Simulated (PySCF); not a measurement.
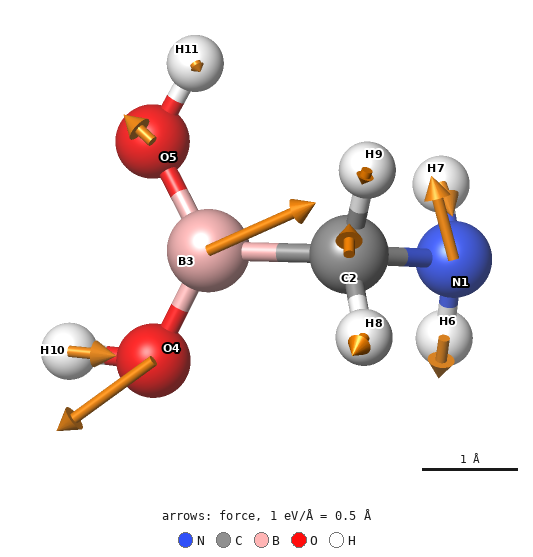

Starting geometry of CH6BNO2 with the computed forces as orange arrows. Style: ball-and-stick. Shown face on.

The start comes from GFN2-xTB. Its atoms were then displaced at random by about 0.01 Å.

Level of theory: PBE0-D3(BJ)/def2-SVP geometry optimisation, gas phase in PySCF 2.14.0, density-fitted response routines. 

### What follows when this structure is relaxed?

It isn't relaxed: the largest force vector, on B atoms, is 2.67 eV/Å. The final displacements have little in common with the starting forces (cosine between the two patterns −0.03). The largest move after the best rigid fit is that of H11, 1.60 Å. By element the largest moves are H 1.60 Å, O 1.06 Å, C 0.44 Å, N 0.37 Å, B 0.18 Å. Some distances before and after: C2–B3 1.626 → 1.585 Å, B3–O4 1.318 → 1.359 Å, N1–C2 1.489 → 1.460 Å, O4–H10 0.987 → 0.964 Å. Among the angles between lasting bonds that change: N1–C2–H8 104.5° → 108.7°, N1–C2–B3 113.4° → 117.5°, B3–O5–H11 117.2° → 113.2°. Among other motions, groups turn about C2–B3 by about 90°. The energy falls by 22.1 kJ/mol in 23 geometry steps. The run took 76 s on 1 thread of Arm Neoverse V1, on a shared host.
